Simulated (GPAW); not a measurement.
## 1T-HfSSe monolayer: simulated STM images

Aim: Tersoff-Hamann images of 1T-HfSSe monolayer at several biases.

Calculated with GPAW 26.7.0; GPAW, PAW setups; layer in a repeated cell with vacuum, relaxation of atoms and in-plane cell, in the first sound run; inputs show where later runs differ.

## (1) Set-up

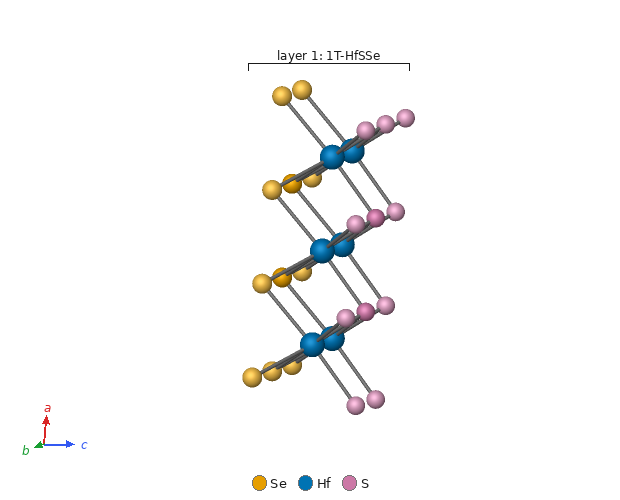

The starting structure, seen from the side, with the c axis across the page (selenium orange, hafnium blue, sulfur pink). 2×1×1 cells are drawn. Some periodic images of atoms are drawn too.

The cell holds 3 atoms: 1 Se, 1 Hf and 1 S. Cell: a = 3.700 Å, b = 3.700 Å, c = 17.362 Å, α = 90.0°, β = 90.0°, γ = 120.0°. Vacuum lies along c.

Coordinates:

```
Se Hf S
1.0
     3.70000    0.00000    0.00000
    -1.85000    3.20429    0.00000
     0.00000    0.00000   17.36210
Se Hf S
1 1 1
Cartesian
  1.8500 1.0681 7.0000
  0.0000 0.0000 8.8024
  0.0000 2.1362 10.3621
```

## (2) Relaxing the atoms

Forces are removed first; all later runs use this geometry.

run.py reads:

```python
import json
import numpy as np
from ase import Atoms
from ase.filters import FrechetCellFilter
from ase.optimize import BFGS
from gpaw import GPAW, PW

slab = Atoms(
    ['Se', 'Hf', 'S'],
    positions=[
        [1.85000, 1.06810, 7.00000],
        [0.00000, 0.00000, 8.80241],
        [-0.00000, 2.13620, 10.36212]],
    cell=[[3.7, 0.0, 0.0], [-1.85, 3.20429, 0.0], [0.0, 0.0, 17.3621]],
    pbc=[True, True, True])

slab.calc = GPAW(mode=PW(600), xc='PBE', kpts={'size': (9, 9, 1), 'gamma': True},
                 occupations={'name': 'fermi-dirac', 'width': 0.05}, nbands='160%',
                 convergence={'density': 1e-05}, maxiter=200,
                 symmetry={'tolerance': 1e-3}, txt='slab.txt')
result = {}
# The in-plane cell is free; stress needs a cell that repeats along all three vectors
path = []
opt = BFGS(FrechetCellFilter(slab, mask=[1, 1, 0, 0, 0, 1]), maxstep=0.2)
opt.attach(lambda: path.append((slab.get_potential_energy(), slab.positions.tolist(), slab.get_forces().tolist())))
result['relaxed'] = bool(opt.run(fmax=0.02, steps=45))
result['path'] = path
result['cell'] = slab.cell.tolist()
print('in-plane lattice', slab.cell.cellpar().round(4)[[0, 1, 5]])
energy = slab.get_potential_energy()
fermi = slab.calc.get_fermi_level()
v = slab.calc.get_electrostatic_potential().mean((0, 1)) - fermi
n = slab.calc.get_pseudo_density().mean((0, 1))
L = slab.cell[2, 2]
z = np.arange(len(v)) * L / len(v)
low, high = slab.positions[:, 2].min(), slab.positions[:, 2].max()
below, above = np.interp([low - 4.8, high + 4.8], z, v)
slopes = [np.interp(x, z, np.gradient(v, z)) for x in (low - 4.8, high + 4.8)]
eps = np.array([[slab.calc.get_eigenvalues(k, s) for k in range(len(slab.calc.get_ibz_k_points()))]
                for s in range(slab.calc.get_number_of_spins())]) - fermi
top, bottom = eps[eps < 0].max(), eps[eps > 0].min()
dipole = slab.get_dipole_moment()[2]
print(f'energy {energy:.4f} eV, Fermi level {fermi:.4f} eV, dipole {dipole:.5f} e A')
print(f'potential 4.8 A off the faces, from the Fermi level: lower {below:.4f} eV, upper {above:.4f} eV')
print(f'slope of the potential there: lower {slopes[0]:.5f}, upper {slopes[1]:.5f} eV/A')
print(f'nearest levels on the mesh: {top:.4f} and {bottom:.4f} eV')
print('magnetic moment', round(slab.get_magnetic_moment(), 3))
result.update(energy=energy, fermi=fermi, dipole=dipole, below=below, above=above, slopes=slopes, edges=[top, bottom],
              z=z.tolist(), v=v.tolist(), n=n.tolist(), positions=slab.positions.tolist(),
              forces=slab.get_forces(apply_constraint=False).tolist(), moments=slab.get_magnetic_moments().tolist())
json.dump(result, open('result.json', 'w'))
```

On the command line:

```bash
$ OMP_NUM_THREADS=1 OPENBLAS_NUM_THREADS=1 python run.py
```

The program printed:

```text
Step          Energy          fmax
BFGS:    0      -19.195697        1.730759
BFGS:    1      -19.283826        1.461026
BFGS:    2      -19.453245        0.547740
BFGS:    3      -19.462791        0.317845
BFGS:    4      -19.467849        0.243969
BFGS:    5      -19.484494        0.146170
BFGS:    6      -19.486314        0.055563
BFGS:    7      -19.486510        0.009099
in-plane lattice [  3.7125   3.7125 120.    ]
energy -19.4865 eV, Fermi level -1.4563 eV, dipole 0.00186 e A
potential 4.8 A off the faces, from the Fermi level: lower 5.4185 eV, upper 5.4108 eV
slope of the potential there: lower 0.00157, upper 0.00166 eV/A
nearest levels on the mesh: -0.4044 and 0.4619 eV
magnetic moment 0.0
```

Wall time 3.7 min (1 thread of Arm Neoverse V2, shared host); peak memory 0.32 GiB.

This step gave:

* dipole along the normal: 0.001862 e·Å
* levels nearest the Fermi level on the mesh: -0.4044, 0.4619 eV from the Fermi level

The electrostatic potential energy of an electron (without an applied field's), less the Fermi level, planar mean by z:

| z (Å) | electrostatic potential energy of an electron (without an applied field's), less the Fermi level, planar mean (eV) |
| --- | --- |
| 0 | 5.41 |
| 2 | 5.42 |
| 4 | 5.42 |
| 6 | 4.16 |
| 8 | -5.16 |
| 10 | -12.0 |
| 12 | 5.28 |
| 14 | 5.41 |
| 16 | 5.41 |

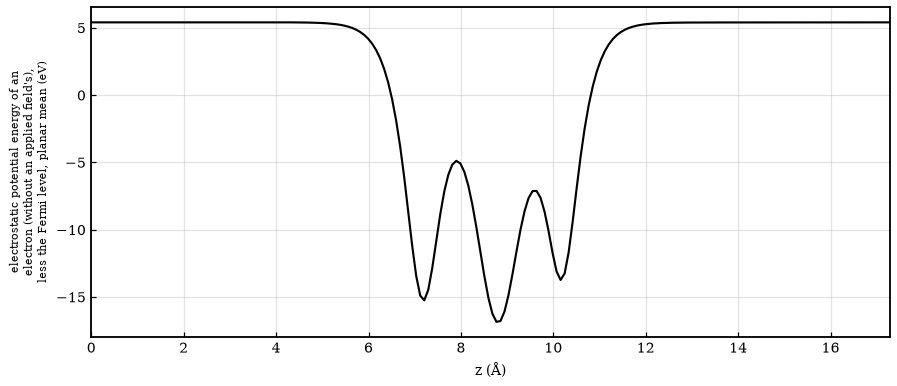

Electrostatic potential energy of an electron (without an applied field's), less the Fermi level, planar mean, plotted against z.

Pseudo valence density, planar mean against z:

```csv
z (Å),"pseudo valence density, planar mean (e/Å³)"
3,7.8e-6
4,1.5e-4
5,0.00310
6,0.0653
7,0.246
8,0.354
9,0.782
10,0.371
11,0.152
12,0.00721
13,3.0e-4
14,1.4e-5
```

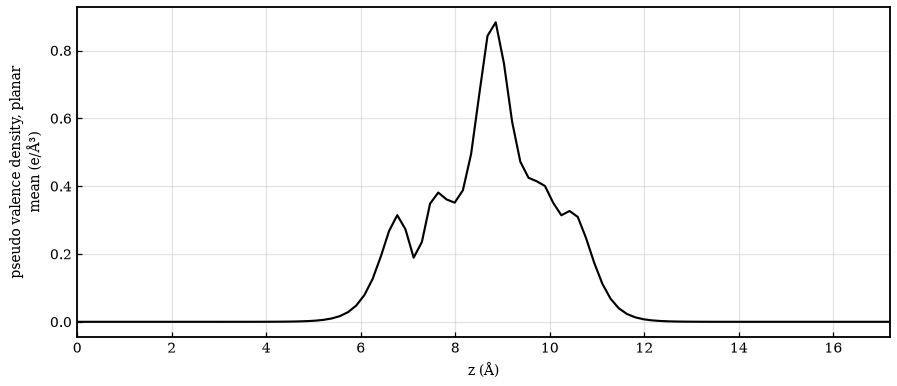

Pseudo valence density, planar mean against z.

The relaxation lowered the energy of the cell by 0.291 eV (energies extrapolated to zero smearing; the optimiser's log prints free energies). The largest force left on a free atom is 0.0091 eV/Å.

## (3) Plane waves, PBE

With the geometry fixed, the planar mean of the potential gives the vacuum level on each side.

This step: GPAW, PAW setups; slab in vacuum (GPAW 26.7.0).

The cell differs from the one that the last finished run ended in (c 17.362 → 17.020 Å).

run.py reads:

```python
import json
import numpy as np
from ase import Atoms
from ase.dft.stm import STM
from gpaw import GPAW, PW

slab = Atoms(
    ['Se', 'Hf', 'S'],
    positions=[
        [1.85624, 1.07170, 7.00000],
        [-0.00000, -0.00000, 8.62772],
        [0.00000, 2.14341, 10.01983]],
    cell=[[3.71249, -0.0, 0.0], [-1.85624, 3.2151, 0.0], [0.0, 0.0, 17.0198]],
    pbc=[True, True, False])

slab.calc = GPAW(mode=PW(400), xc='PBE', kpts={'size': (9, 9, 1), 'gamma': True},
                 occupations={'name': 'fermi-dirac', 'width': 0.05}, nbands='160%',
                 convergence={'density': 1e-05}, maxiter=200,
                 poissonsolver={'dipolelayer': 'xy'},
                 symmetry={'tolerance': 1e-3}, txt='slab.txt')
result = {}
energy = slab.get_potential_energy()
fermi = slab.calc.get_fermi_level()
v = slab.calc.get_electrostatic_potential().mean((0, 1)) - fermi
n = slab.calc.get_pseudo_density().mean((0, 1))
L = slab.cell[2, 2]
z = np.arange(len(v)) * L / len(v)
low, high = slab.positions[:, 2].min(), slab.positions[:, 2].max()
below, above = np.interp([low - 4.8, high + 4.8], z, v)
slopes = [np.interp(x, z, np.gradient(v, z)) for x in (low - 4.8, high + 4.8)]
eps = np.array([[slab.calc.get_eigenvalues(k, s) for k in range(len(slab.calc.get_ibz_k_points()))]
                for s in range(slab.calc.get_number_of_spins())]) - fermi
top, bottom = eps[eps < 0].max(), eps[eps > 0].min()
dipole = slab.get_dipole_moment()[2]
print(f'energy {energy:.4f} eV, Fermi level {fermi:.4f} eV, dipole {dipole:.5f} e A')
print(f'potential 4.8 A off the faces, from the Fermi level: lower {below:.4f} eV, upper {above:.4f} eV')
print(f'slope of the potential there: lower {slopes[0]:.5f}, upper {slopes[1]:.5f} eV/A')
print(f'nearest levels on the mesh: {top:.4f} and {bottom:.4f} eV')
print('magnetic moment', round(slab.get_magnetic_moment(), 3))
result.update(energy=energy, fermi=fermi, dipole=dipole, below=below, above=above, slopes=slopes, edges=[top, bottom],
              z=z.tolist(), v=v.tolist(), n=n.tolist(), positions=slab.positions.tolist(),
              forces=slab.get_forces(apply_constraint=False).tolist(), moments=slab.get_magnetic_moments().tolist())

# Images need the states of the whole zone, up to time reversal
slab.calc = slab.calc.fixed_density(symmetry={'point_group': False}, txt='states.txt', nbands='220%',
                                    convergence={'bands': 'CBM+0.8'})
stm = STM(slab)
result['stm'] = []
for bias in [-0.5, 0.5]:
    height = high + 3.5
    current = stm.get_averaged_current(bias, height)
    x, y, h = stm.scan(bias, current)
    i, f = divmod(height / L * stm.ldos.shape[2], 1)
    I = abs((1 - f) * stm.ldos[:, :, int(i)] + f * stm.ldos[:, :, int(i) + 1])
    print(f'bias {bias} V: mean current at 3.5 A {current:.4e}, corrugation {np.ptp(h):.4f} A')
    result['stm'].append(dict(bias=bias, current=current, h=(h - high).tolist(), I=I.tolist()))
json.dump(result, open('result.json', 'w'))
```

The program printed:

```text
energy -19.4640 eV, Fermi level -1.3772 eV, dipole 0.00134 e A
potential 4.8 A off the faces, from the Fermi level: lower 5.4257 eV, upper 5.4053 eV
slope of the potential there: lower -0.00006, upper 0.00003 eV/A
nearest levels on the mesh: -0.4047 and 0.4622 eV
magnetic moment 0.0
bias -0.5 V: mean current at 3.5 A 1.3010e-09, corrugation 13.7243 A
bias 0.5 V: mean current at 3.5 A 5.2513e-07, corrugation 0.8353 A
```

Elapsed: 76 s, on 1 thread; peak memory 0.31 GiB.

Numbers from this step:

- dipole along the normal: 0.001341 e·Å
- levels nearest the Fermi level on the mesh: -0.4047, 0.4622 eV from the Fermi level
- upper work function: 5.405 eV
- lower work function: 5.426 eV
- corrugation 0.5: 0.8353 Å
- upper ionisation energy: 5.810 eV

The electrostatic potential energy of an electron (without an applied field's), less the Fermi level, planar mean by z:

```csv
z (Å),"electrostatic potential energy of an electron (without an applied field's), less the Fermi level, planar mean (eV)"
0,5.42
1,5.43
2,5.43
3,5.43
4,5.42
5,5.33
6,3.28
7,-15.1
8,-6.95
9,-12.2
10,-13.7
11,3.61
12,5.33
13,5.40
14,5.41
15,5.41
16,5.41
```

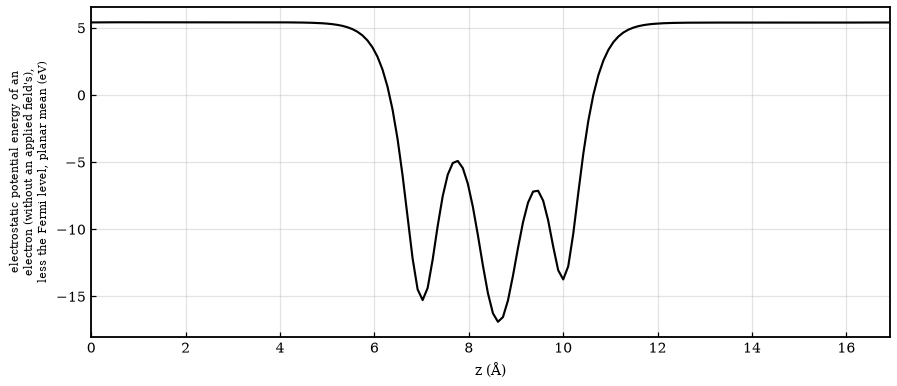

Electrostatic potential energy of an electron (without an applied field's), less the Fermi level, planar mean against z.

Pseudo valence density, planar mean against z:

```
z (Å)  pseudo valence density, planar mean (e/Å³)
    3                                      1.1e-5
    4                                      2.5e-4
    5                                     0.00542
    6                                       0.105
    7                                       0.195
    8                                       0.406
    9                                       0.627
   10                                       0.322
   11                                      0.0976
   12                                     0.00432
   13                                      1.8e-4
   14                                      7.4e-6
```

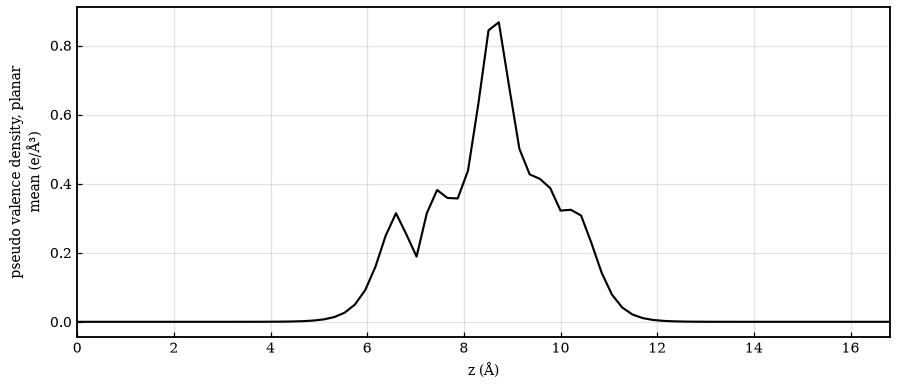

Pseudo valence density, planar mean, plotted against z.

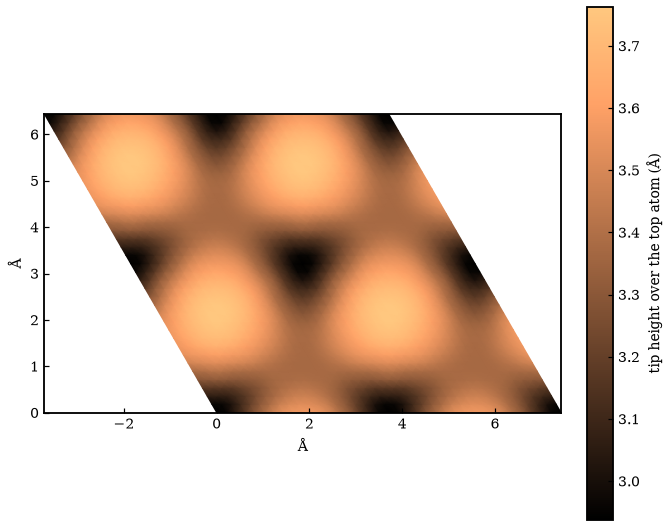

Tip height over the top atom over a1 and a2. Sample bias 0.5 V, constant current at the mean current 3.5 Å over the top atom. The cell is repeated, with its origin at the lower left corner.

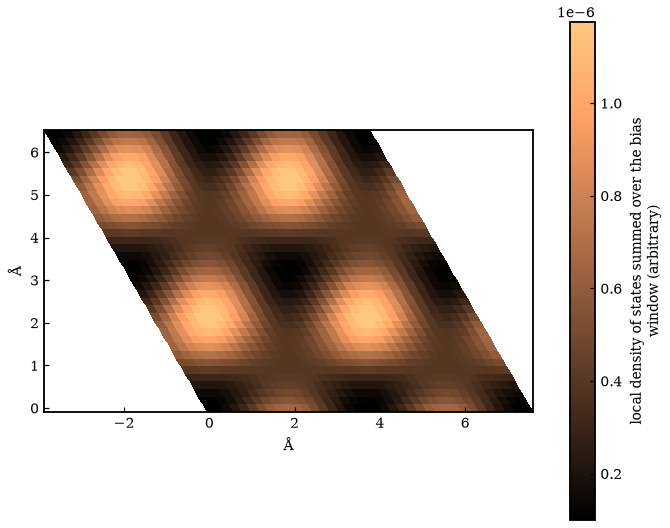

Local density of states summed over the bias window over a1 and a2. Sample bias 0.5 V, constant height 3.5 Å over the top atom. The cell is repeated, with its origin at the lower left corner.

The layer is gapped, so the Fermi level lies somewhere inside the gap, set by smearing and numerics, and these work functions are no property of the material; the band edges below the vacuum level are. The potential is flat to 6.2e-5 eV/Å where it is read, so the vacuum is wide enough. At -0.5 V the search found no usable constant-current contour near the set height, so the printed corrugation is no image; it is left out.

## (4) A changed run

One more run, with changed settings.

run.py: that of step 3 with these lines changed.

```diff
@@ -3,3 +3,2 @@
 from ase import Atoms
-from ase.dft.stm import STM
 from gpaw import GPAW, PW
@@ -15,5 +14,5 @@
 
-slab.calc = GPAW(mode=PW(400), xc='PBE', kpts={'size': (9, 9, 1), 'gamma': True},
+slab.calc = GPAW(mode=PW(400), xc='pbe96', kpts={'size': (9, 9, 1), 'gamma': True},
                  occupations={'name': 'fermi-dirac', 'width': 0.05}, nbands='160%',
-                 convergence={'density': 1e-05}, maxiter=200,
+                 convergence={'density': 1e-05}, maxiter=100,
                  poissonsolver={'dipolelayer': 'xy'},
@@ -42,16 +41,2 @@
               forces=slab.get_forces(apply_constraint=False).tolist(), moments=slab.get_magnetic_moments().tolist())
-
-# Images need the states of the whole zone, up to time reversal
-slab.calc = slab.calc.fixed_density(symmetry={'point_group': False}, txt='states.txt', nbands='220%',
-                                    convergence={'bands': 'CBM+0.8'})
-stm = STM(slab)
-result['stm'] = []
-for bias in [-0.5, 0.5]:
-    height = high + 3.5
-    current = stm.get_averaged_current(bias, height)
-    x, y, h = stm.scan(bias, current)
-    i, f = divmod(height / L * stm.ldos.shape[2], 1)
-    I = abs((1 - f) * stm.ldos[:, :, int(i)] + f * stm.ldos[:, :, int(i) + 1])
-    print(f'bias {bias} V: mean current at 3.5 A {current:.4e}, corrugation {np.ptp(h):.4f} A')
-    result['stm'].append(dict(bias=bias, current=current, h=(h - high).tolist(), I=I.tolist()))
 json.dump(result, open('result.json', 'w'))
```

The program printed:

```text
NameError: Unknown functional: pbe96.
```

The job ended after 0.66 s (1 thread; peak memory 0.1 GiB).

The program refused the input before any cycle.

The program's message: “NameError: Unknown functional: pbe96.”

The change that led to it: xc = "pbe96".

## (5) Results

| Property | Result |
| --- | --- |
| work function, upper and lower face (Fermi level placed in the gap by the smearing) | 5.405 and 5.426 eV |
| ionisation energy from the upper face (highest filled level on the mesh) | 5.81 eV |
| electron affinity from the upper face (lowest empty Kohn-Sham level on the mesh) | 4.94 eV |
| dipole along the normal | 0.00134 e Å |
| corrugation at 0.5 V | 0.835 Å |

At 0.5 V the tip height varies by 0.84 Å over the cell. Negative sample bias images filled states, positive bias empty ones. The levels nearest the Fermi level on the mesh lie 0.867 eV apart, so the slab is gapped there: the smearing puts the Fermi level inside the gap, and from either face the ionisation energy is the work function plus 0.40 eV. Both are Kohn-Sham levels on the mesh, and semilocal gaps are too small, so the affinity tends to come out too large and the ionisation energy too small. The images are of Tersoff-Hamann type: an s-wave tip, no tip-sample forces, heights closer than in a microscope. With elements this heavy, spin-orbit coupling can move band edges by tenths of an eV. Biases count from a Fermi level whose place in the gap is arbitrary, so only their reach past the band edges has a meaning. The small printed dipole stands for a step of -20 meV from the lower to the upper face, and the probes find -20 meV; values this small are near the numerical noise of both. The layer's cell and atoms come from the relaxation; spin-orbit coupling and temperature are left out.

[Logs are printed without paths, hosts, clocks, repeated set-up lines and the standing remarks that a program may print on its own settings, such as how far it seeks lower states.]

[Hosts, paths, dates, database ids (printed as entryN), source tags and the programs' standing remarks are cut or masked in the printed files.]
